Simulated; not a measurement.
# TiCr₂: geometry relaxation (part 1 of 4)

- system: TiCr₂ (disordered cell, 12 atoms in the cell)
- method: DFT PBE, scalar-relativistic, plane waves, PAW

The run did not end well. It belongs to a series of runs on one base structure; here: atoms packed at random at 1.08 times the crystal's volume. Figures and captions count atoms from 1; the log counts them from 0 in places.

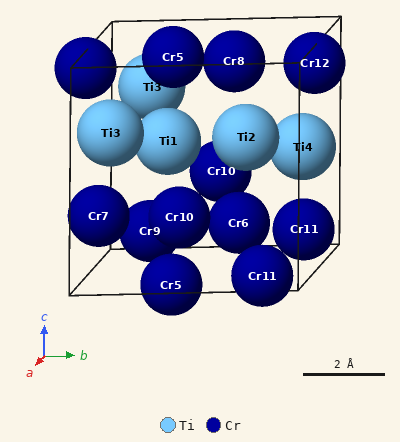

The structure as given in the input (spheres-only view of the cell of the calculation, seen slightly off an axis; atoms are numbered from 1 in the order of the input). An atom can appear more than once, as a periodic image.

**The input**
```yaml
crystal:
  lattice:
    - [5.300877, -0.054071, -0.10373]
    - [-0.054071, 5.756177, 0.178775]
    - [-0.10373, 0.178775, 5.725225]
  atoms:
    - { symbol: Ti, position: [0.4644769335, 0.3295789079, 0.561429047] }
    - { symbol: Ti, position: [0.7652535391, 0.7245543521, 0.6314467007] }
    - { symbol: Ti, position: [0.9760696968, 0.1707248521, 0.7060283758] }
    - { symbol: Ti, position: [0.2559875002, 0.8812941302, 0.4833539672] }
    - { symbol: Cr, position: [0.7116430878, 0.3948796498, 0.9808250898], spin: 3.0 }
    - { symbol: Cr, position: [0.5256188571, 0.6547974953, 0.2088277551], spin: 3.0 }
    - { symbol: Cr, position: [0.7266956655, 0.077782964, 0.2931122598], spin: 3.0 }
    - { symbol: Cr, position: [0.2285233126, 0.5757529285, 0.8593230288], spin: -3.0 }
    - { symbol: Cr, position: [0.2590220486, 0.2192148515, 0.1280097369], spin: 3.0 }
    - { symbol: Cr, position: [0.9993161738, 0.478936626, 0.3325230853], spin: 3.0 }
    - { symbol: Cr, position: [0.9738876266, 0.8386219471, 0.0632544045], spin: -3.0 }
    - { symbol: Cr, position: [0.502547079, 0.9752883449, 0.89908517], spin: -3.0 }
  symmetry: { detect: false }
basis:
  ecutwfc: 420
kpoints:
  mp_grid: { grid: [3, 2, 2], shift: [0.0, 0.5, 0.5] }
hamiltonian:
  xc: pbe
scf:
  occupations: { method: gaussian, width: 0.1 }
  lower_state_search: "off"
output:
  forces: true
  stress: true
  eigenvalues: true
  populations: true
magnetization:
  spin_polarized: true
relax:
  adjacent_minimum: "off"
  f_tol: 0.04
  max_steps: 70
  cell: { stress_tol: 0.3 }
```

Machine: 2 threads of Arm Neoverse N1, 16 GiB of memory available, shared host.

Command:
```bash
dft run input.yaml --threads 2 --pin off --max-ram 4096MiB --backend cpu --events-out ev --progress --plain --runs-dir out
```

**The program's output**
```
Engine: dft, aarch64-unknown-linux-gnu
Pseudopotentials: kind: paw
Pseudopotential: Ti, paw, valence charge 12, recommended cutoff 420 eV (normal), Ti.paw
Pseudopotential: Cr, paw, valence charge 14, recommended cutoff 420 eV (normal), Cr.paw
Functional definition: PBE
  parameter kappa = 0.804
  parameter beta = 0.06672455060314922
  exchange = pbe_x(kappa = kappa, mu = beta*pi^2/3)
  correlation = pbe_c(beta = beta)
Crystal: 12 atoms, lattice volume = 174.446 Å³
Basis set: ecut = 420 eV, 3393 PW (Γ), exchange–correlation on 72×80×80 points (8 copies of the dense FFT grid, shifted against one another)
Bands: 111, of which v1, the nominal top of the filled ones, is band 80 counted from 1 (79 counted from 0)
Symmetry: 1 space group operations
k-points: 6 of 12 (time reversal used)
Non-local potential: Ti, projectors of the file, l = 0: 3, l = 1: 2, l = 2: 3, l = 3: 1
Non-local potential: Cr, projectors of the file, l = 0: 3, l = 1: 2, l = 2: 3, l = 3: 1
PAW form: soft (Blöchl's): semilocal exchange-correlation on the pseudo side does not see the compensation charge
PAW one-centre angular grid: Ti, 590 points (default); XC on 64 Gauss nodes
PAW one-centre angular grid: Cr, 590 points (default); XC on 64 Gauss nodes
Initial density: superposition of atomic densities (chi_scale 0.1, normalization cell)
Starting moments: Σ|m| = 24 μB on 8 of 12 sites
Initial wavefunctions: pseudopotential atomic-orbital guess
Functional: x = pbe(κ = 0.804, μ = 0.2195149727645171), c = pbe(β = 0.06672455060314922)
SCF iter   1: F=—  HF=-37038.795475 eV  |F-HF|=—  |Δ(HF+E_count)|=         —  Δρ=2.04e-1 (↑2.04e-1 ↓1.65e-1)  dr2=3.04e2  dr2_m=1.55e1  M=1.910 μB ∫|m|=11.376 μB  β_m=0.30  ethr=3.10e-3  ⟨swp⟩=3.5  Hψ=3783  notcnv=0
preconditioner: auto → Kerker (q_TF=auto, 2.689 Å⁻¹)  [metal: Δε(μ)=0.050 eV  Ē_g=4.367 eV  σ=0.100 eV  W_gap=0.27  n_scr=60 (ndim 8)  ℏωp=22.5 eV  f_vac=0.000  D(μ)=10.13/eV (n_scr^D=90)]
spin=Collinear: Kerker preconditioning applied to the charge; magnetization (m = ρ↑ − ρ↓) channel mixes plain (no charge-response kernel on spin).
SCF iter   2: F=—  HF=-37020.784905 eV  |F-HF|=—  |Δ(HF+E_count)|=    1.80e1  Δρ=7.91e-2 (↑6.78e-2 ↓7.91e-2)  dr2=5.37e1  dr2_m=1.13e0  M=3.985 μB ∫|m|=18.469 μB  β_m=0.30  ethr=3.10e-3  ⟨swp⟩=3.2  Hψ=2913  notcnv=0  defer=251
SCF iter   3: F=—  HF=-37016.591692 eV  |F-HF|=—  |Δ(HF+E_count)|=    4.19e0  Δρ=6.23e-2 (↑6.23e-2 ↓4.33e-2)  dr2=7.46e0  dr2_m=3.04e0  M=3.151 μB ∫|m|=16.841 μB  β_m=0.30  ethr=3.10e-3  ⟨swp⟩=2.4  Hψ=2194  notcnv=0  defer=247
SCF iter   4: F=—  HF=-37016.085287 eV  |F-HF|=—  |Δ(HF+E_count)|=   5.06e-1  Δρ=4.92e-2 (↑3.97e-2 ↓4.92e-2)  dr2=5.46e0  dr2_m=2.18e0  M=2.851 μB ∫|m|=15.974 μB  β_m=0.30  ethr=3.10e-3  ⟨swp⟩=3.2  Hψ=1599  notcnv=0  defer=247
Mixer restart at iter 4: flushing history
spin-set hold released at iteration 4 (the charge has settled, or the pull on large starting moments outlasts its swing): the magnetisation degrees of freedom join the quasi-Newton model from the next iteration; the mixer history was flushed
SCF iter   5: F=—  HF=-37016.144874 eV  |F-HF|=—  |Δ(HF+E_count)|=   5.96e-2  Δρ=5.33e-2 (↑5.33e-2 ↓2.60e-2)  dr2=7.25e0  dr2_m=1.66e0  M=2.444 μB ∫|m|=15.250 μB  β_m=0.37  ethr=3.10e-3  ⟨swp⟩=2.1  Hψ=1650  notcnv=0  defer=245
SCF iter   6: F=—  HF=-37016.961213 eV  |F-HF|=—  |Δ(HF+E_count)|=   8.16e-1  Δρ=6.74e-2 (↑4.00e-2 ↓6.74e-2)  dr2=2.50e1  dr2_m=1.26e0  M=2.422 μB ∫|m|=14.338 μB  β_m=0.07  ethr=3.10e-3  ⟨swp⟩=3.2  Hψ=3358  notcnv=0  defer=251  recentre
SCF iter   7: F=—  HF=-37016.023709 eV  |F-HF|=—  |Δ(HF+E_count)|=   9.38e-1  Δρ=3.26e-2 (↑3.26e-2 ↓2.68e-2)  dr2=7.74e-1  dr2_m=1.24e0  M=2.213 μB ∫|m|=14.298 μB  β_m=0.09  ethr=3.10e-3  ⟨swp⟩=3.6  Hψ=1879  notcnv=0  defer=250
SCF iter   8: F=—  HF=-37016.323394 eV  |F-HF|=—  |Δ(HF+E_count)|=   3.00e-1  Δρ=2.06e-2 (↑2.06e-2 ↓2.00e-2)  dr2=6.89e-2  dr2_m=6.32e-1  M=1.668 μB ∫|m|=12.484 μB  β_m=0.20  ethr=4.84e-4  ⟨swp⟩=2.5  Hψ=1896  notcnv=0  defer=243
SCF iter   9: F=—  HF=-37016.876457 eV  |F-HF|=—  |Δ(HF+E_count)|=   5.53e-1  Δρ=1.44e-2 (↑1.05e-2 ↓1.44e-2)  dr2=4.50e-1  dr2_m=1.67e-1  M=0.759 μB ∫|m|=9.202 μB  β_m=0.34  ethr=4.30e-5  ⟨swp⟩=4.3  Hψ=2623  notcnv=0  defer=243
SCF iter  10: F=—  HF=-37016.932964 eV  |F-HF|=—  |Δ(HF+E_count)|=   5.65e-2  Δρ=1.18e-2 (↑8.58e-3 ↓1.18e-2)  dr2=3.25e-1  dr2_m=1.04e-1  M=0.419 μB ∫|m|=7.391 μB  β_m=0.53  ethr=4.30e-5  ⟨swp⟩=2.4  Hψ=2376  notcnv=0  defer=255
SCF iter  11: F=—  HF=-37017.074846 eV  |F-HF|=—  |Δ(HF+E_count)|=   1.42e-1  Δρ=1.67e-2 (↑1.67e-2 ↓1.31e-2)  dr2=2.00e0  dr2_m=3.97e-2  M=0.010 μB ∫|m|=5.357 μB  β_m=0.44  ethr=4.30e-5  ⟨swp⟩=3.8  Hψ=2585  notcnv=0  defer=254  recentre
SCF iter  12: F=—  HF=-37017.040827 eV  |F-HF|=—  |Δ(HF+E_count)|=   3.40e-2  Δρ=8.26e-3 (↑8.18e-3 ↓8.26e-3)  dr2=4.62e-1  dr2_m=2.92e-2  M=-0.005 μB ∫|m|=4.865 μB  β_m=0.55  ethr=4.30e-5  ⟨swp⟩=3.3  Hψ=2288  notcnv=0  defer=256
SCF iter  13: F=—  HF=-37017.112512 eV  |F-HF|=—  |Δ(HF+E_count)|=   7.17e-2  Δρ=1.07e-2 (↑1.07e-2 ↓9.60e-3)  dr2=1.03e0  dr2_m=1.41e-2  M=-0.148 μB ∫|m|=3.854 μB  β_m=0.41  ethr=4.30e-5  ⟨swp⟩=3.2  Hψ=2252  notcnv=0  defer=252
SCF iter  14: F=—  HF=-37017.082398 eV  |F-HF|=—  |Δ(HF+E_count)|=   3.01e-2  Δρ=4.99e-3 (↑3.12e-3 ↓4.99e-3)  dr2=1.17e-1  dr2_m=1.03e-2  M=-0.151 μB ∫|m|=3.766 μB  β_m=0.43  ethr=4.30e-5  ⟨swp⟩=2.7  Hψ=2002  notcnv=0  defer=252
SCF iter  15: F=—  HF=-37017.096491 eV  |F-HF|=—  |Δ(HF+E_count)|=   1.41e-2  Δρ=4.54e-3 (↑4.50e-3 ↓4.54e-3)  dr2=1.85e-1  dr2_m=6.94e-3  M=-0.250 μB ∫|m|=3.192 μB  β_m=0.37  ethr=4.30e-5  ⟨swp⟩=2.5  Hψ=1583  notcnv=0  defer=252
SCF iter  16: F=—  HF=-37017.095792 eV  |F-HF|=—  |Δ(HF+E_count)|=   6.99e-4  Δρ=2.46e-3 (↑2.46e-3 ↓2.39e-3)  dr2=2.86e-2  dr2_m=5.10e-3  M=-0.298 μB ∫|m|=2.936 μB  β_m=0.50  ethr=4.30e-5  ⟨swp⟩=2.0  Hψ=1488  notcnv=0  defer=252
SCF iter  17: F=—  HF=-37017.101232 eV  |F-HF|=—  |Δ(HF+E_count)|=   5.44e-3  Δρ=2.63e-3 (↑2.11e-3 ↓2.63e-3)  dr2=3.98e-2  dr2_m=2.78e-3  M=-0.314 μB ∫|m|=2.601 μB  β_m=0.56  ethr=1.79e-5  ⟨swp⟩=2.2  Hψ=1497  notcnv=0  defer=252
SCF iter  18: F=—  HF=-37017.107062 eV  |F-HF|=—  |Δ(HF+E_count)|=   5.83e-3  Δρ=2.97e-3 (↑2.97e-3 ↓2.49e-3)  dr2=7.24e-2  dr2_m=1.79e-3  M=-0.355 μB ∫|m|=2.309 μB  β_m=0.53  ethr=1.79e-5  ⟨swp⟩=2.2  Hψ=1479  notcnv=0  defer=252
SCF iter  19: F=—  HF=-37017.106233 eV  |F-HF|=—  |Δ(HF+E_count)|=   8.28e-4  Δρ=2.19e-3 (↑1.29e-3 ↓2.19e-3)  dr2=2.31e-2  dr2_m=1.62e-3  M=-0.384 μB ∫|m|=2.084 μB  β_m=0.66  ethr=1.79e-5  ⟨swp⟩=2.0  Hψ=1428  notcnv=0  defer=252
SCF iter  20: F=—  HF=-37017.113089 eV  |F-HF|=—  |Δ(HF+E_count)|=   6.86e-3  Δρ=4.22e-3 (↑4.22e-3 ↓3.46e-3)  dr2=1.46e-1  dr2_m=1.34e-3  M=-0.412 μB ∫|m|=1.856 μB  β_m=0.17  ethr=1.44e-5  ⟨swp⟩=2.1  Hψ=1514  notcnv=0  defer=252  recentre
SCF iter  21: F=—  HF=-37017.106768 eV  |F-HF|=—  |Δ(HF+E_count)|=   6.32e-3  Δρ=1.12e-3 (↑1.07e-3 ↓1.12e-3)  dr2=2.70e-3  dr2_m=1.41e-3  M=-0.410 μB ∫|m|=1.927 μB  β_m=0.34  ethr=1.44e-5  ⟨swp⟩=2.0  Hψ=1501  notcnv=0  defer=252
SCF iter  22: F=—  HF=-37017.108665 eV  |F-HF|=—  |Δ(HF+E_count)|=   1.90e-3  Δρ=1.32e-3 (↑1.32e-3 ↓1.19e-3)  dr2=7.79e-3  dr2_m=1.21e-3  M=-0.451 μB ∫|m|=1.638 μB  β_m=0.40  ethr=1.69e-6  ⟨swp⟩=3.8  Hψ=2308  notcnv=0  defer=252
SCF iter  23: F=—  HF=-37017.108992 eV  |F-HF|=—  |Δ(HF+E_count)|=   3.27e-4  Δρ=1.24e-3 (↑9.92e-4 ↓1.24e-3)  dr2=5.52e-3  dr2_m=1.21e-3  M=-0.468 μB ∫|m|=1.536 μB  β_m=0.64  ethr=1.69e-6  ⟨swp⟩=2.3  Hψ=1571  notcnv=0  defer=252
SCF iter  24: F=—  HF=-37017.112197 eV  |F-HF|=—  |Δ(HF+E_count)|=   3.20e-3  Δρ=2.60e-3 (↑2.31e-3 ↓2.60e-3)  dr2=5.94e-2  dr2_m=1.00e-3  M=-0.485 μB ∫|m|=1.407 μB  β_m=0.43  ethr=1.69e-6  ⟨swp⟩=3.3  Hψ=2135  notcnv=0  defer=252  recentre
SCF iter  25: F=—  HF=-37017.110192 eV  |F-HF|=—  |Δ(HF+E_count)|=   2.00e-3  Δρ=1.51e-3 (↑1.48e-3 ↓1.51e-3)  dr2=1.70e-2  dr2_m=1.07e-3  M=-0.492 μB ∫|m|=1.413 μB  β_m=0.43  ethr=1.69e-6  ⟨swp⟩=2.9  Hψ=1975  notcnv=0  defer=252
SCF iter  26: F=—  HF=-37017.112008 eV  |F-HF|=—  |Δ(HF+E_count)|=   1.82e-3  Δρ=2.48e-3 (↑2.48e-3 ↓2.15e-3)  dr2=5.16e-2  dr2_m=9.20e-4  M=-0.494 μB ∫|m|=1.369 μB  β_m=0.10  ethr=1.69e-6  ⟨swp⟩=2.6  Hψ=1909  notcnv=0  defer=252  recentre
SCF iter  27: F=—  HF=-37017.110555 eV  |F-HF|=—  |Δ(HF+E_count)|=   1.45e-3  Δρ=8.20e-4 (↑8.20e-4 ↓6.87e-4)  dr2=1.03e-3  dr2_m=7.57e-4  M=-0.479 μB ∫|m|=1.364 μB  β_m=0.21  ethr=1.69e-6  ⟨swp⟩=2.5  Hψ=1629  notcnv=0  defer=252
SCF iter  28: F=—  HF=-37017.111144 eV  |F-HF|=—  |Δ(HF+E_count)|=   5.89e-4  Δρ=6.96e-4 (↑6.61e-4 ↓6.96e-4)  dr2=4.10e-4  dr2_m=6.48e-4  M=-0.487 μB ∫|m|=1.276 μB  β_m=0.45  ethr=6.44e-7  ⟨swp⟩=2.7  Hψ=1615  notcnv=0  defer=252
SCF iter  29: F=—  HF=-37017.111283 eV  |F-HF|=—  |Δ(HF+E_count)|=   1.39e-4  Δρ=7.76e-4 (↑4.96e-4 ↓7.76e-4)  dr2=6.36e-4  dr2_m=5.73e-4  M=-0.476 μB ∫|m|=1.273 μB  β_m=0.69  ethr=2.56e-7  ⟨swp⟩=2.0  Hψ=1455  notcnv=0  defer=252
SCF iter  30: F=—  HF=-37017.111906 eV  |F-HF|=—  |Δ(HF+E_count)|=   6.23e-4  Δρ=1.13e-3 (↑1.13e-3 ↓4.41e-4)  dr2=5.10e-3  dr2_m=4.14e-4  M=-0.469 μB ∫|m|=1.203 μB  β_m=0.26  ethr=2.56e-7  ⟨swp⟩=2.8  Hψ=1870  notcnv=0  defer=252  recentre
SCF iter  31: F=—  HF=-37017.111659 eV  |F-HF|=—  |Δ(HF+E_count)|=   2.47e-4  Δρ=8.20e-4 (↑5.28e-4 ↓8.20e-4)  dr2=2.08e-3  dr2_m=4.42e-4  M=-0.468 μB ∫|m|=1.235 μB  β_m=0.17  ethr=2.56e-7  ⟨swp⟩=2.5  Hψ=1653  notcnv=0  defer=252
SCF iter  32: F=—  HF=-37017.112067 eV  |F-HF|=—  |Δ(HF+E_count)|=   4.08e-4  Δρ=5.14e-4 (↑4.98e-4 ↓5.14e-4)  dr2=8.50e-4  dr2_m=2.91e-4  M=-0.452 μB ∫|m|=1.173 μB  β_m=0.32  ethr=2.56e-7  ⟨swp⟩=2.9  Hψ=1640  notcnv=0  defer=252
SCF iter  33: F=—  HF=-37017.112679 eV  |F-HF|=—  |Δ(HF+E_count)|=   6.12e-4  Δρ=3.77e-4 (↑3.77e-4 ↓2.82e-4)  dr2=2.32e-4  dr2_m=1.40e-4  M=-0.428 μB ∫|m|=1.043 μB  β_m=0.52  ethr=2.56e-7  ⟨swp⟩=3.0  Hψ=2364  notcnv=0  defer=252
SCF iter  34: F=—  HF=-37017.113000 eV  |F-HF|=—  |Δ(HF+E_count)|=   3.21e-4  Δρ=6.69e-4 (↑6.69e-4 ↓3.96e-4)  dr2=2.86e-3  dr2_m=7.24e-5  M=-0.400 μB ∫|m|=1.009 μB  β_m=0.40  ethr=1.45e-7  ⟨swp⟩=3.2  Hψ=2304  notcnv=0  defer=252  recentre
SCF iter  35: F=—  HF=-37017.112878 eV  |F-HF|=—  |Δ(HF+E_count)|=   1.22e-4  Δρ=4.88e-4 (↑2.79e-4 ↓4.88e-4)  dr2=1.13e-3  dr2_m=8.47e-5  M=-0.410 μB ∫|m|=1.021 μB  β_m=0.39  ethr=1.45e-7  ⟨swp⟩=2.8  Hψ=1878  notcnv=0  defer=252
SCF iter  36: F=—  HF=-37017.112931 eV  |F-HF|=—  |Δ(HF+E_count)|=   5.32e-5  Δρ=4.00e-4 (↑3.90e-4 ↓4.00e-4)  dr2=1.14e-3  dr2_m=7.78e-5  M=-0.400 μB ∫|m|=1.005 μB  β_m=0.38  ethr=1.45e-7  ⟨swp⟩=3.5  Hψ=2067  notcnv=0  defer=252
SCF iter  37: F=—  HF=-37017.112954 eV  |F-HF|=—  |Δ(HF+E_count)|=   2.28e-5  Δρ=3.72e-4 (↑2.84e-4 ↓3.72e-4)  dr2=7.34e-4  dr2_m=6.70e-5  M=-0.394 μB ∫|m|=0.999 μB  β_m=0.38  ethr=1.45e-7  ⟨swp⟩=2.2  Hψ=1472  notcnv=0  defer=252
SCF iter  38: F=—  HF=-37017.113002 eV  |F-HF|=—  |Δ(HF+E_count)|=   4.76e-5  Δρ=2.76e-4 (↑2.76e-4 ↓2.38e-4)  dr2=3.37e-4  dr2_m=5.31e-5  M=-0.388 μB ∫|m|=0.996 μB  β_m=0.47  ethr=1.45e-7  ⟨swp⟩=2.0  Hψ=1481  notcnv=0  defer=252
SCF iter  39: F=—  HF=-37017.113010 eV  |F-HF|=—  |Δ(HF+E_count)|=   8.04e-6  Δρ=2.36e-4 (↑2.04e-4 ↓2.36e-4)  dr2=2.41e-4  dr2_m=4.27e-5  M=-0.386 μB ∫|m|=0.997 μB  β_m=0.71  ethr=1.45e-7  ⟨swp⟩=2.0  Hψ=1440  notcnv=0  defer=252
SCF iter  40: F=—  HF=-37017.113102 eV  |F-HF|=—  |Δ(HF+E_count)|=   9.21e-5  Δρ=4.67e-4 (↑4.67e-4 ↓3.65e-4)  dr2=1.60e-3  dr2_m=3.58e-5  M=-0.390 μB ∫|m|=1.004 μB  β_m=0.57  ethr=1.45e-7  ⟨swp⟩=2.0  Hψ=1470  notcnv=0  defer=252  recentre
SCF iter  41: F=—  HF=-37017.113155 eV  |F-HF|=—  |Δ(HF+E_count)|=   5.34e-5  Δρ=5.52e-4 (↑5.52e-4 ↓5.49e-4)  dr2=3.02e-3  dr2_m=3.35e-5  M=-0.389 μB ∫|m|=1.006 μB  β_m=0.40  ethr=1.45e-7  ⟨swp⟩=2.8  Hψ=1952  notcnv=0  defer=252
SCF iter  42: F=—  HF=-37017.113153 eV  |F-HF|=—  |Δ(HF+E_count)|=   2.37e-6  Δρ=6.15e-4 (↑4.59e-4 ↓6.15e-4)  dr2=3.06e-3  dr2_m=3.27e-5  M=-0.389 μB ∫|m|=1.008 μB  β_m=0.17  ethr=1.45e-7  ⟨swp⟩=2.7  Hψ=1935  notcnv=0  defer=252
SCF iter  43: F=—  HF=-37017.113044 eV  |F-HF|=—  |Δ(HF+E_count)|=   1.09e-4  Δρ=1.73e-4 (↑1.73e-4 ↓1.42e-4)  dr2=4.78e-5  dr2_m=3.25e-5  M=-0.391 μB ∫|m|=1.014 μB  β_m=0.20  ethr=1.45e-7  ⟨swp⟩=2.0  Hψ=1456  notcnv=0  defer=252
SCF iter  44: F=—  HF=-37017.113035 eV  |F-HF|=—  |Δ(HF+E_count)|=   8.97e-6  Δρ=1.51e-4 (↑1.46e-4 ↓1.51e-4)  dr2=2.84e-5  dr2_m=3.16e-5  M=-0.397 μB ∫|m|=1.028 μB  β_m=0.44  ethr=2.99e-8  ⟨swp⟩=2.0  Hψ=1708  notcnv=0  defer=252
SCF iter  45: F=—  HF=-37017.113059 eV  |F-HF|=—  |Δ(HF+E_count)|=   2.37e-5  Δρ=1.91e-4 (↑1.91e-4 ↓1.51e-4)  dr2=1.25e-4  dr2_m=2.95e-5  M=-0.404 μB ∫|m|=1.039 μB  β_m=0.30  ethr=1.77e-8  ⟨swp⟩=2.2  Hψ=1489  notcnv=0  defer=252
SCF iter  46: F=—  HF=-37017.113085 eV  |F-HF|=—  |Δ(HF+E_count)|=   2.63e-5  Δρ=2.51e-4 (↑1.18e-4 ↓2.51e-4)  dr2=2.24e-4  dr2_m=2.63e-5  M=-0.413 μB ∫|m|=1.052 μB  β_m=0.31  ethr=1.77e-8  ⟨swp⟩=2.8  Hψ=1887  notcnv=0  defer=252
SCF iter  47: F=—  HF=-37017.113103 eV  |F-HF|=—  |Δ(HF+E_count)|=   1.78e-5  Δρ=2.73e-4 (↑2.73e-4 ↓1.68e-4)  dr2=3.58e-4  dr2_m=2.64e-5  M=-0.421 μB ∫|m|=1.069 μB  β_m=0.11  ethr=1.77e-8  ⟨swp⟩=3.2  Hψ=2111  notcnv=0  defer=252
SCF iter  48: F=—  HF=-37017.113131 eV  |F-HF|=—  |Δ(HF+E_count)|=   2.77e-5  Δρ=1.27e-4 (↑1.15e-4 ↓1.27e-4)  dr2=1.28e-5  dr2_m=2.10e-5  M=-0.438 μB ∫|m|=1.090 μB  β_m=0.31  ethr=1.77e-8  ⟨swp⟩=2.7  Hψ=2126  notcnv=0  defer=252
SCF iter  49: F=—  HF=-37017.113130 eV  |F-HF|=—  |Δ(HF+E_count)|=   6.66e-7  Δρ=1.24e-4 (↑1.14e-4 ↓1.24e-4)  dr2=1.20e-5  dr2_m=2.08e-5  M=-0.438 μB ∫|m|=1.090 μB  β_m=0.65  ethr=8.01e-9  ⟨swp⟩=2.0  Hψ=1401  notcnv=0  defer=252
SCF iter  50: F=—  HF=-37017.113140 eV  |F-HF|=—  |Δ(HF+E_count)|=   9.67e-6  Δρ=1.31e-4 (↑1.11e-4 ↓1.31e-4)  dr2=2.29e-5  dr2_m=2.03e-5  M=-0.444 μB ∫|m|=1.100 μB  β_m=0.22  ethr=7.52e-9  ⟨swp⟩=2.2  Hψ=1547  notcnv=0  defer=249
```

Cost: the PBE cell relaxation behind this (12 atoms in its input) was stopped at its time limit after 9 min of wall time on 2 threads of Arm Neoverse N1. The machine was shared with other jobs. The program was a development build.
